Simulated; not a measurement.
# HF on a two-dimensional sheet of GaSb of the honeycomb type: a line through a two-coordinate scan

One line of a two-coordinate grid on HF on a two-dimensional sheet of GaSb of the honeycomb type (2 atoms of substrate and one adsorbate in a 1 × 1 cell): height of the HF axis above the plane of Ga1 is varied, at distance F3-H4 = 0.830 Å.

Method: DFT PBE+D3(BJ), scalar-relativistic, plane waves, PAW.

4 further runs of the same task are left out: 4 set aside as unsound or not needed.

## 1. Starting point

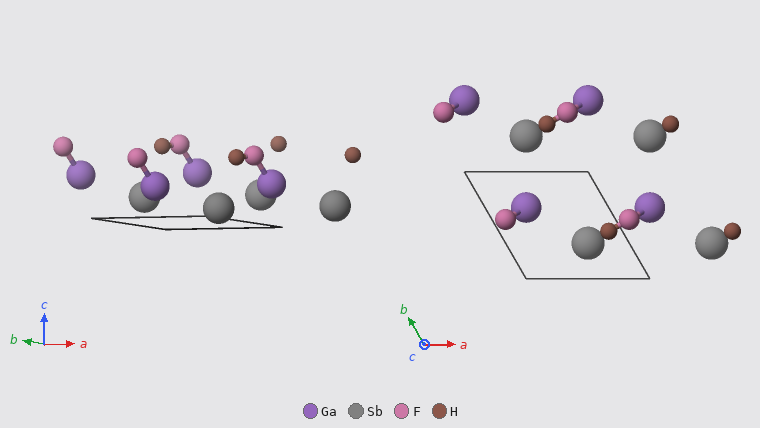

The starting structure, seen from the side (left, normal up) and from above (right) (gallium purple, antimony grey, fluorine pink, hydrogen brown; 2×2 surface cells, with atoms on the cell's edges repeated; the outline under the slab is one cell, and the vacuum is left out).

Coordinates:

```cif
data_structure
_symmetry_space_group_name_H-M 'P 1'
_symmetry_Int_Tables_number 1
_cell_length_a 4.3492
_cell_length_b 4.3492
_cell_length_c 18.7051
_cell_angle_alpha 90.000
_cell_angle_beta 90.000
_cell_angle_gamma 120.000
_cell_volume 306.41
loop_
_atom_site_label
_atom_site_type_symbol
_atom_site_fract_x
_atom_site_fract_y
_atom_site_fract_z
_atom_site_occupancy
Ga1 Ga 0.33333 0.66667 0.25154 1
Sb1 Sb 0.66667 0.33333 0.21384 1
F1 F 0.11018 0.55509 0.31142 1
H1 H 0.88982 0.44491 0.31142 1
```

This is the geometry of the first run shown, built on a cell relaxed beforehand with the same method.

## 2. What is varied

Atoms count from 1 in the order of the input.

HF lies flat over one site of a rigid substrate while its bond length and height are varied.

The axes are (1) distance F3-H4: 8 values from 0.830 to 2.578 Å; (2) height of the HF axis above the plane of Ga1: 8 values from 0.80 to 3.60 Å.

Nothing else is relaxed. Points are written as (first, second).

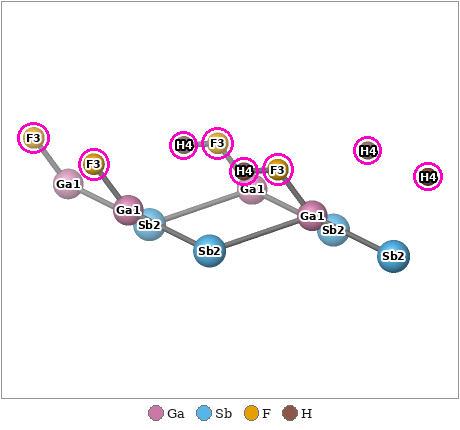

The geometry at (0.830 Å, 1.12 Å). Rings mark the moved atoms.

## 3. Grid point (0.830 Å, 1.12 Å)

The cell repeats along c, and a dipole correction in the vacuum removes the field between the copies.

File input.yaml:

```yaml
crystal:
  lattice:
    - [4.3491655207, 0.0, 0.0]
    - [-2.1745827604, 3.7664878262, 0.0]
    - [0.0, 0.0, 18.7051453226]
  atoms:
    - { symbol: Ga, position: [0.3333333333, 0.6666666667, 0.2515428371] }
    - { symbol: Sb, position: [0.6666666667, 0.3333333333, 0.2138449037] }
    - { symbol: F, position: [0.1101822226, 0.5550915506, 0.3114194101] }
    - { symbol: H, position: [-0.1101822226, 0.4449084494, 0.3114194101] }
basis:
  ecutwfc: 420
kpoints:
  mp_grid: { grid: [6, 6, 1] }
hamiltonian:
  xc: pbe
  pseudopotentials: { kind: paw, paw: { folder: soft_1 } }
  dispersion: d3bj
scf:
  occupations: { method: gaussian, width: 0.05 }
output:
  forces: true
  eigenvalues: true
efield:
  axis: 3
  dipole_correction: true
  ramp_width: 0.04
```

Run with:

```bash
$ dft run input.yaml --threads 1 --pin off --max-ram 3072MiB --backend cpu --events-out ev --progress --plain --runs-dir out
```

Output, shortened:

```text
Warning: the atoms were moved onto the symmetric positions of the space group found under crystal.symmetry.tolerance 1.0e-5 (fractional; no operation is sought that the atoms, as they stand in a round, miss by more than twice it, and no atom is moved by as much as it), and the run uses [...]
Warning: RAYON_NUM_THREADS=1 ignored (pool sized by the plan → 1); use --threads N
[...]
Pseudopotentials: kind: paw
Pseudopotential: Ga, paw, valence charge 13, recommended cutoff 420 eV (normal), <dir>
Pseudopotential: Sb, paw, valence charge 15, recommended cutoff 420 eV (normal), <dir>
Pseudopotential: F, paw, valence charge 7, recommended cutoff 420 eV (normal), <dir>
Pseudopotential: H, paw, valence charge 1, recommended cutoff 420 eV (normal), <dir>
Functional definition: PBE
[...]
Crystal: 4 atoms, lattice volume = 306.410 Å³
Basis set: ecut = 420 eV, 6021 PW (Γ), exchange–correlation on 60×60×256 points (8 copies of the dense FFT grid, shifted against one another)
Bands: 22, of which v1, the nominal top of the filled ones, is band 18 counted from 1 (17 counted from 0)
Symmetry: 2 space group operations
Space group: Cm (ITA 8), of the structure as read, at distance tolerance 6.7e-5 Å
k-points: 13 of 36 (time reversal used)
[...]
SCF iter   1: F=—  HF=-11084.727244 eV  |F-HF|=—  |Δ(HF+E_count)|=         —  Δρ=4.01e-2  dr2=3.94e0  ethr=3.10e-3  p=0.000 e·Å  D=5.83e-6 V/Å  ΔV_dip=-0.00 eV  dr2_dipole=2.61e-1  V_vac-E_F(+/−)=5.18/5.18 eV  ⟨swp⟩=7.8  Hψ=1724  notcnv=0
[...]
SCF iter  10: F=-11083.707274 eV  HF=-11083.707274 eV  |F-HF|=7.05e-9  |Δ(HF+E_count)|=   1.44e-7  Δρ=1.40e-6  dr2=5.23e-9  ethr=2.78e-10  p=0.214 e·Å  D=1.26e-1 V/Å  ΔV_dip=-2.36 eV  dr2_dipole=5.30e-11  V_vac-E_F(+/−)=2.22/4.58 eV  ⟨swp⟩=6.7  Hψ=1224  notcnv=0
[...]
SCF converged after 10 iterations
Free energy (F): -11083.707274 eV
[...]
E sigma→0 (E₀):  -11083.707274 eV
Fermi energy:    -0.761761 eV
Dipole field:    D = 0.126103 V/Å  (p = 0.213533 e·Å, saw-weighted, corrected)
Work function:   Φ+ = 2.2222 eV   Φ− = 4.5810 eV
Levels:          The Fermi level and band energies are counted from a zero that moves with the ramp; work functions are not
[...]
--- Forces (eV/Å), atoms counted from 1 ---
  atom   1  Ga    15.80396799     9.12442517   -24.09558666
  atom   2  Sb    -2.77653191    -1.60303144    -3.39146470
  atom   3  F     -2.48952184    -1.43732610    26.89881178
  atom   4  H    -10.53787622    -6.08404567     0.58823684
[...]
--- Band table (eV; the first three rows and the last of 13) ---
  k-point 0: bands = ["-34.2040", "-29.3967", "-29.3794", "-29.3344", "-29.3291", "-29.3111", "-20.2171", "-17.9407", "-17.8290", "-17.0937", "-17.0593", "-14.7864", "-13.1246", "-11.8471", "-10.2687", "-3.6490", "-1.8187", "-1.2193", "-0.3042", "0.5076", "1.7723", "2.3417"]
[...]
```

It took 13 s on 1 thread of Arm Neoverse V1, shared host; peak memory 0.45 GiB.

This gives gap on the mesh 0.92 eV; ionisation potential 2.68 eV (top face), 5.04 eV (bottom face); electron affinity 1.76 eV (top face), 4.12 eV (bottom face); dipole along +c 0.214 e·Å per cell.

## 4. Grid point (0.830 Å, 1.76 Å)

input.yaml: that of step 3 with these lines changed.

```diff
@@ -8,4 +8,4 @@
     - { symbol: Sb, position: [0.6666666667, 0.3333333333, 0.2138449037] }
-    - { symbol: F, position: [0.1101822226, 0.5550915506, 0.3114194101] }
-    - { symbol: H, position: [-0.1101822226, 0.4449084494, 0.3114194101] }
+    - { symbol: F, position: [0.1101822226, 0.5550915506, 0.3456345947] }
+    - { symbol: H, position: [-0.1101822226, 0.4449084494, 0.3456345947] }
 basis:
```

Run with:

```bash
$ dft run input.yaml --threads 1 --pin off --max-ram 3072MiB --backend cpu --events-out ev --progress --plain --runs-dir out
```

Output, shortened:

```text
[...]
SCF converged after 9 iterations
Free energy (F): -11090.621732 eV
[...]
E sigma→0 (E₀):  -11090.621732 eV
Fermi energy:    -1.278511 eV
Dipole field:    D = 0.105940 V/Å  (p = 0.179391 e·Å, saw-weighted, corrected)
Work function:   Φ+ = 2.9306 eV   Φ− = 4.9122 eV
Levels:          The Fermi level and band energies are counted from a zero that moves with the ramp; work functions are not
[...]
--- Forces (eV/Å), atoms counted from 1 ---
  atom   1  Ga     0.81678209     0.47156936    -2.02491584
  atom   2  Sb    -0.54458607    -0.31441692    -0.87515624
  atom   3  F      7.99590388     4.61643726     3.37502547
  atom   4  H     -8.26804207    -4.77355632    -0.47492316
[...]
--- Band table (eV; the first three rows and the last of 13) ---
  k-point 0: bands = ["-30.7989", "-29.6184", "-29.6141", "-29.5340", "-29.5274", "-29.5152", "-16.7596", "-16.5427", "-16.5405", "-16.4621", "-16.4395", "-13.9086", "-12.0198", "-9.8459", "-9.5825", "-3.6992", "-1.7965", "-1.6017", "-0.9553", "0.4642", "1.8309", "2.4215"]
[...]
```

Wall time 11 s (1 thread of Arm Neoverse V1, shared host); peak memory 0.45 GiB.

Read from this run: gap on the mesh 0.65 eV (a mesh can miss band crossings, so it may be none); dipole along +c 0.179 e·Å per cell.

## 5. Grid point (0.830 Å, 2.08 Å)

input.yaml: that of step 4 with these lines changed.

```diff
@@ -8,4 +8,4 @@
     - { symbol: Sb, position: [0.6666666667, 0.3333333333, 0.2138449037] }
-    - { symbol: F, position: [0.1101822226, 0.5550915506, 0.3456345947] }
-    - { symbol: H, position: [-0.1101822226, 0.4449084494, 0.3456345947] }
+    - { symbol: F, position: [0.1101822226, 0.5550915506, 0.362742187] }
+    - { symbol: H, position: [-0.1101822226, 0.4449084494, 0.362742187] }
 basis:
```

Run with:

```bash
$ dft run input.yaml --threads 1 --pin off --max-ram 3072MiB --backend cpu --events-out ev --progress --plain --runs-dir out
```

Output, shortened:

```text
Warning: the atoms were moved onto the symmetric positions of the space group found under crystal.symmetry.tolerance 1.0e-5 (fractional; no operation is sought that the atoms, as they stand in a round, miss by more than twice it, and no atom is moved by as much as it), and the run uses [...]
Warning: RAYON_NUM_THREADS=1 ignored (pool sized by the plan → 1); use --threads N
[...]
[... 6 set-up lines as earlier in the session ...]
[...]
Crystal: 4 atoms, lattice volume = 306.410 Å³
Basis set: ecut = 420 eV, 6021 PW (Γ), exchange–correlation on 60×60×256 points (8 copies of the dense FFT grid, shifted against one another)
[...]
SCF iter   1: F=—  HF=-11091.914200 eV  |F-HF|=—  |Δ(HF+E_count)|=         —  Δρ=3.31e-2  dr2=2.76e0  ethr=3.10e-3  p=-0.000 e·Å  D=-1.74e-6 V/Å  ΔV_dip=0.00 eV  dr2_dipole=7.11e-2  V_vac-E_F(+/−)=5.52/5.52 eV  ⟨swp⟩=7.5  Hψ=1597  notcnv=0
[...]
SCF iter   9: F=-11091.190025 eV  HF=-11091.190025 eV  |F-HF|=6.00e-8  |Δ(HF+E_count)|=   4.43e-7  Δρ=3.80e-6  dr2=3.46e-8  ethr=2.78e-10  p=0.144 e·Å  D=8.52e-2 V/Å  ΔV_dip=-1.59 eV  dr2_dipole=9.16e-12  V_vac-E_F(+/−)=3.28/4.87 eV  ⟨swp⟩=9.6  Hψ=1708  notcnv=0
[...]
SCF converged after 9 iterations
Free energy (F): -11091.190025 eV
[...]
E sigma→0 (E₀):  -11091.190025 eV
Fermi energy:    -1.429281 eV
Dipole field:    D = 0.085234 V/Å  (p = 0.144330 e·Å, saw-weighted, corrected)
Work function:   Φ+ = 3.2769 eV   Φ− = 4.8713 eV
Levels:          The Fermi level and band energies are counted from a zero that moves with the ramp; work functions are not
[...]
--- Forces (eV/Å), atoms counted from 1 ---
  atom   1  Ga     0.19496012     0.11256028    -0.56544163
  atom   2  Sb    -0.22716856    -0.13115583    -0.42382457
  atom   3  F      7.76027206     4.48039516     1.37622962
  atom   4  H     -7.72803532    -4.46178327    -0.38693460
[...]
--- Band table (eV; the first three rows and the last of 13) ---
[... band rows left out ...]
[...]
```

Wall time 11 s (1 thread of Arm Neoverse V1, shared host); peak memory 0.45 GiB.

This gives gap on the mesh 0.76 eV; ionisation potential 3.66 eV (top face), 5.25 eV (bottom face); electron affinity 2.90 eV (top face), 4.49 eV (bottom face); dipole along +c 0.144 e·Å per cell.

## 6. Point (0.830 Å, 2.60 Å)

input.yaml: that of step 5 with these lines changed.

```diff
@@ -8,4 +8,4 @@
     - { symbol: Sb, position: [0.6666666667, 0.3333333333, 0.2138449037] }
-    - { symbol: F, position: [0.1101822226, 0.5550915506, 0.362742187] }
-    - { symbol: H, position: [-0.1101822226, 0.4449084494, 0.362742187] }
+    - { symbol: F, position: [0.1101822226, 0.5550915506, 0.3905420245] }
+    - { symbol: H, position: [-0.1101822226, 0.4449084494, 0.3905420245] }
 basis:
```

Run with:

```bash
$ dft run input.yaml --threads 1 --pin off --max-ram 3072MiB --backend cpu --events-out ev --progress --plain --runs-dir out
```

Output, shortened:

```text
[...]
SCF converged after 9 iterations
Free energy (F): -11091.421716 eV
[...]
E sigma→0 (E₀):  -11091.421716 eV
Fermi energy:    -1.602324 eV
Dipole field:    D = 0.053393 V/Å  (p = 0.090412 e·Å, saw-weighted, corrected)
Work function:   Φ+ = 3.7554 eV   Φ− = 4.7542 eV
Levels:          The Fermi level and band energies are counted from a zero that moves with the ramp; work functions are not
[...]
--- Forces (eV/Å), atoms counted from 1 ---
  atom   1  Ga     0.01388183     0.00801468    -0.01607279
  atom   2  Sb    -0.05282260    -0.03049714    -0.10541145
  atom   3  F      7.37725427     4.25925974     0.31909287
  atom   4  H     -7.33832120    -4.23678172    -0.19761949
[...]
--- Band table (eV; the first three rows and the last of 13) ---
  k-point 0: bands = ["-30.0450", "-30.0426", "-29.9886", "-29.9869", "-29.9839", "-29.1972", "-16.6519", "-16.5960", "-16.5929", "-16.5284", "-16.5249", "-12.1439", "-11.9714", "-8.2841", "-8.0226", "-4.3966", "-2.0540", "-2.0409", "-1.1637", "0.4200", "1.9874", "2.1624"]
[...]
```

Run time: 11 s. Hardware: 1 thread of Arm Neoverse V1, shared host; peak memory 0.45 GiB.

Read from this run: gap on the mesh 0.88 eV; ionisation potential 4.19 eV (top face), 5.19 eV (bottom face); electron affinity 3.32 eV (top face), 4.32 eV (bottom face); dipole along +c 0.090 e·Å per cell.

## 7. Point (0.830 Å, 3.00 Å)

input.yaml: that of step 6 with these lines changed.

```diff
@@ -8,4 +8,4 @@
     - { symbol: Sb, position: [0.6666666667, 0.3333333333, 0.2138449037] }
-    - { symbol: F, position: [0.1101822226, 0.5550915506, 0.3905420245] }
-    - { symbol: H, position: [-0.1101822226, 0.4449084494, 0.3905420245] }
+    - { symbol: F, position: [0.1101822226, 0.5550915506, 0.4119265149] }
+    - { symbol: H, position: [-0.1101822226, 0.4449084494, 0.4119265149] }
 basis:
```

Run with:

```bash
$ dft run input.yaml --threads 1 --pin off --max-ram 3072MiB --backend cpu --events-out ev --progress --plain --runs-dir out
```

Output, shortened:

```text
[...]
SCF converged after 9 iterations
Free energy (F): -11091.433401 eV
[...]
E sigma→0 (E₀):  -11091.433401 eV
Fermi energy:    -1.684130 eV
Dipole field:    D = 0.038253 V/Å  (p = 0.064775 e·Å, saw-weighted, corrected)
Work function:   Φ+ = 3.9855 eV   Φ− = 4.7010 eV
Levels:          The Fermi level and band energies are counted from a zero that moves with the ramp; work functions are not
[...]
--- Forces (eV/Å), atoms counted from 1 ---
  atom   1  Ga    -0.00474915    -0.00274192     0.05400499
  atom   2  Sb    -0.01542586    -0.00890612    -0.02460765
  atom   3  F      7.24882715     4.18511231     0.08046332
  atom   4  H     -7.22875343    -4.17352274    -0.10982112
[...]
--- Band table (eV; the first three rows and the last of 13) ---
  k-point 0: bands = ["-30.1621", "-30.1610", "-30.1155", "-30.1133", "-30.1130", "-28.9375", "-16.7192", "-16.6637", "-16.6626", "-16.5981", "-16.5969", "-12.0808", "-11.8320", "-7.9218", "-7.7598", "-4.5927", "-2.1446", "-2.1405", "-1.2283", "0.3736", "1.8370", "2.0775"]
[...]
```

It took 11 s on 1 thread of Arm Neoverse V1, shared host; peak memory 0.45 GiB.

This gives gap on the mesh 0.91 eV; ionisation potential 4.44 eV (top face), 5.16 eV (bottom face); electron affinity 3.53 eV (top face), 4.25 eV (bottom face); dipole along +c 0.065 e·Å per cell.

## 8. Grid point (0.830 Å, 3.60 Å)

input.yaml: that of step 7 with these lines changed.

```diff
@@ -8,4 +8,4 @@
     - { symbol: Sb, position: [0.6666666667, 0.3333333333, 0.2138449037] }
-    - { symbol: F, position: [0.1101822226, 0.5550915506, 0.4119265149] }
-    - { symbol: H, position: [-0.1101822226, 0.4449084494, 0.4119265149] }
+    - { symbol: F, position: [0.1101822226, 0.5550915506, 0.4440032504] }
+    - { symbol: H, position: [-0.1101822226, 0.4449084494, 0.4440032504] }
 basis:
```

Run with:

```bash
$ dft run input.yaml --threads 1 --pin off --max-ram 3072MiB --backend cpu --events-out ev --progress --plain --runs-dir out
```

Output, shortened:

```text
Warning: the atoms were moved onto the symmetric positions of the space group found under crystal.symmetry.tolerance 1.0e-5 (fractional; no operation is sought that the atoms, as they stand in a round, miss by more than twice it, and no atom is moved by as much as it), and the run uses [...]
Warning: RAYON_NUM_THREADS=1 ignored (pool sized by the plan → 1); use --threads N
[...]
[... 6 set-up lines as earlier in the session ...]
[...]
Crystal: 4 atoms, lattice volume = 306.410 Å³
Basis set: ecut = 420 eV, 6021 PW (Γ), exchange–correlation on 60×60×256 points (8 copies of the dense FFT grid, shifted against one another)
[...]
SCF iter   1: F=—  HF=-11092.271362 eV  |F-HF|=—  |Δ(HF+E_count)|=         —  Δρ=3.49e-2  dr2=3.08e0  ethr=3.10e-3  p=0.000 e·Å  D=2.47e-7 V/Å  ΔV_dip=-0.00 eV  dr2_dipole=1.48e-2  V_vac-E_F(+/−)=5.45/5.45 eV  ⟨swp⟩=7.7  Hψ=1711  notcnv=0
[...]
SCF iter   9: F=-11091.402720 eV  HF=-11091.402720 eV  |F-HF|=3.08e-8  |Δ(HF+E_count)|=   5.05e-7  Δρ=3.86e-6  dr2=4.23e-8  ethr=2.78e-10  p=0.049 e·Å  D=2.86e-2 V/Å  ΔV_dip=-0.54 eV  dr2_dipole=7.82e-10  V_vac-E_F(+/−)=4.13/4.67 eV  ⟨swp⟩=9.8  Hψ=1733  notcnv=0
[...]
SCF converged after 9 iterations
Free energy (F): -11091.402720 eV
[...]
E sigma→0 (E₀):  -11091.402720 eV
Fermi energy:    -1.734142 eV
Dipole field:    D = 0.028675 V/Å  (p = 0.048557 e·Å, saw-weighted, corrected)
Work function:   Φ+ = 4.1345 eV   Φ− = 4.6708 eV
Levels:          The Fermi level and band energies are counted from a zero that moves with the ramp; work functions are not
[...]
--- Forces (eV/Å), atoms counted from 1 ---
  atom   1  Ga    -0.00553436    -0.00319527     0.05116813
  atom   2  Sb    -0.00143558    -0.00082883     0.00382916
  atom   3  F      7.17758259     4.14397924    -0.00967955
  atom   4  H     -7.17062094    -4.13995993    -0.04532581
[...]
--- Band table (eV; the first three rows and the last of 13) ---
[... band rows left out ...]
[...]
```

Run time: 11 s. Hardware: 1 thread of Arm Neoverse V1, shared host; peak memory 0.45 GiB.

From the log: gap on the mesh 0.93 eV; ionisation potential 4.60 eV (top face), 5.14 eV (bottom face); electron affinity 3.67 eV (top face), 4.21 eV (bottom face); dipole along +c 0.049 e·Å per cell.

## 9. What came out

```
height of the HF axis above the plane of Ga1 (Å)  step  energy (eV)  slope (eV per Å)
                                            1.12     3         7.73             −27.5
                                            1.44     –         2.51              −8.8
                                            1.76     4         0.81              −2.9
                                            2.08     5         0.24              −1.0
                                            2.60     6        0.012              −0.1
                                            3.00     7         0.00               0.0
                                            3.60     8        0.031               0.1
```

Energies count from the lowest point of the line. Rows without a step come from runs not printed here or follow by symmetry. Slopes come from the forces (and the stress, where the cell changes), not from differences of energies.

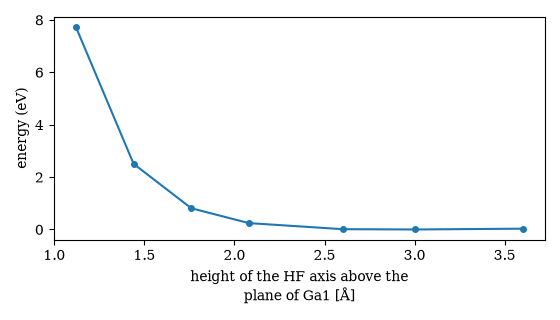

Energy along the line.

**Reading.** Along the line the energy is lowest at 3.00 Å. The highest point computed, at 1.12 Å, lies 7.73 eV above the lowest. This is one cut through a surface in two coordinates; the map's lowest point lies off it. The runs have no spin polarisation; an open-shell atom or a torn bond's fragment regains its moment more than about 2.3 Å from its partners, so points where that holds lie too high, by up to some tenths of an eV; an intact closed-shell molecule is not affected. Spin-orbit coupling is left out, which matters for the bands of Sb. Where forces pass 15 eV/Å atoms stand far too close, the PAW spheres overlap strongly and those numbers are rough.
